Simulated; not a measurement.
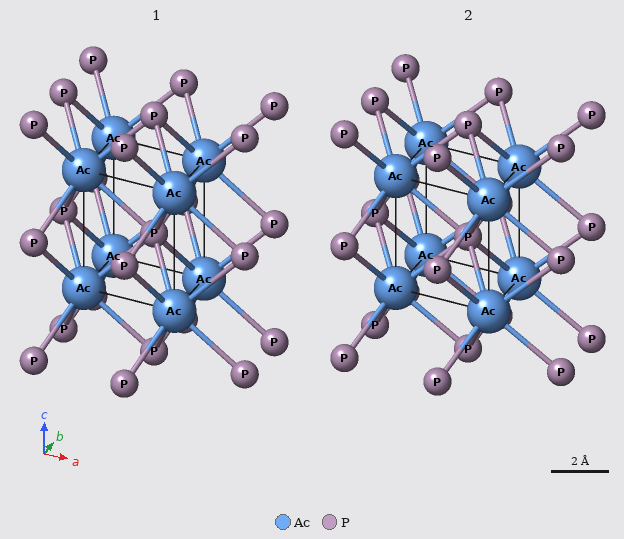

Two geometries of solid AcP (built on the WC type) (coarse preliminary run), drawn at one scale. One is the start of a relaxation, the other its converged end. A ball-and-stick model of the cell of the calculation, seen slightly off an axis.

All numbers below come from DFT PBE, scalar-relativistic, plane waves, PAW. (plane-wave cutoff 600 eV; k-point mesh 6 × 6 × 6; occupations gaussian; smearing width 0.05 eV; no spin polarisation; cell relaxed at fixed volume; force threshold 0.04 eV/Å; at most 40 steps)

**Which geometry has the lower energy?**

Structure 2 is the relaxed one. After 2 accepted moves (3 points after the start) the energy has fallen by 0.110 eV per cell of the calculation. All forces vanish by symmetry, so only the cell relaxes. The pressure goes from −7.54 to −7.04 GPa. The SCF was repeated once at an unchanged geometry on a basis and grid sized afresh for the cell, which shifted the energy by less than 0.05 meV per cell of the calculation at most. The atoms keep their places relative to the cell (all moves are under 0.005 Å). The drawn cell changes at constant volume: a = b 4.424 → 4.543 Å (+2.7 %), c 4.317 → 4.094 Å (−5.2 %). Among the contacts that change: Ac–P 3.344 → 3.327 Å. Bond angles that change, for instance: Ac–P–Ac 80.4° → 75.9°, P–Ac–P 80.4° → 75.9°, Ac–P–Ac 82.8° → 86.1°. The space group stays P-6m2 (No. 187).

Timing: the PBE fixed-volume relaxation behind this (2 atoms in its input) took 28 s of wall time on 2 threads of Arm Neoverse N1, with a peak memory of 0.47 GiB. The command was `dft run input.yaml --threads 2 --pin off --max-ram 3072MiB --backend cpu --events-out ev --progress --plain --runs-dir out`. The host was shared with other jobs. The program was a development build.
